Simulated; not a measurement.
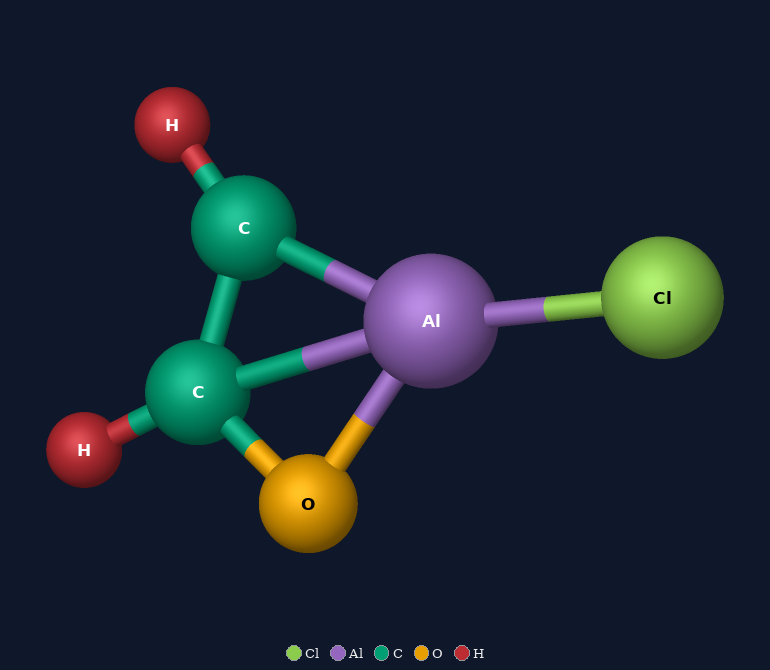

Starting geometry of the run.

Input:

```yaml
crystal:
  periodic: [false, false, false]
  atoms:
    - {symbol: Cl, position_ang: [-2.157156, -2.403221, 0.308389]}
    - {symbol: Al, position_ang: [-0.774181, -0.876683, 0.090213]}
    - {symbol: C, position_ang: [0.339110, 0.462273, 0.803817]}
    - {symbol: C, position_ang: [0.621783, 0.616512, -0.506895]}
    - {symbol: O, position_ang: [-0.031781, -0.225056, -1.374778]}
    - {symbol: H, position_ang: [0.759940, 1.035039, 1.612813]}
    - {symbol: H, position_ang: [1.303685, 1.323135, -0.979158]}
basis:
  gaussian: {orbitals: "6-31G*"}
hamiltonian: {xc: {name: r2SCAN}, dispersion: rvv10}
md: {timestep: 0.5 fs, n_steps: 20, ensemble: nvt_nose_hoover, temperature: 700, initial_velocities: maxwell_boltzmann, seed: 149}
```

It was started with:

```sh
dft run in.yaml --threads 2 --pin off --events-out ev --progress --plain --max-ram 4352MiB
```

What the program printed (its end):

```
mean field -23267.70657958 eV, -855.0724453817 hartree, gradient 1.2e-5 eV, S^2 0.000000; 1 other end points of the search recorded, 0 dependent functions left out
the calculation of the forces begins
reference -23267.70659105 eV, -855.0724458030 hartree; 26, 26 occupied and 61, 61 virtual orbitals, 976 factors
md step    20: t =    10.00 fs  T =   484.0 K  F+E_penalty+E_count = -23267.70657958 eV  E_kin = 0.312789 eV  conserved = -23267.39450677 eV  (31 SCF iters)
Total energy: -23267.70659105 eV, -855.0724458030 hartree
Atom 0 at    -2.188318    -2.396631     0.295119 Å, force     0.305266     0.209819    -0.014922 eV/Å
Atom 1 at    -0.701660    -0.908907     0.135529 Å, force    -0.987839    -0.830509    -0.225111 eV/Å
Atom 2 at     0.301179     0.490740     0.787689 Å, force     0.676223    -0.195034     0.399833 eV/Å
Atom 3 at     0.609341     0.613244    -0.542615 Å, force    -0.144937     1.968927     0.725878 eV/Å
Atom 4 at    -0.034844    -0.210361    -1.382839 Å, force    -0.121375    -0.817707    -1.012898 eV/Å
Atom 5 at     0.733022     0.975859     1.643118 Å, force     0.179635     0.411069    -0.009068 eV/Å
Atom 6 at     1.134157     1.479595    -1.010011 Å, force     0.093027    -0.746565     0.136288 eV/Å
Dipole moment:     0.218508     0.159527     0.203136 e Å
```

The run converged.

Timing: the run behind this (7 atoms in its input) took 93 s of wall time on 2 threads of Arm Neoverse V2. The host was shared, so the time is rough. The program was a development build.
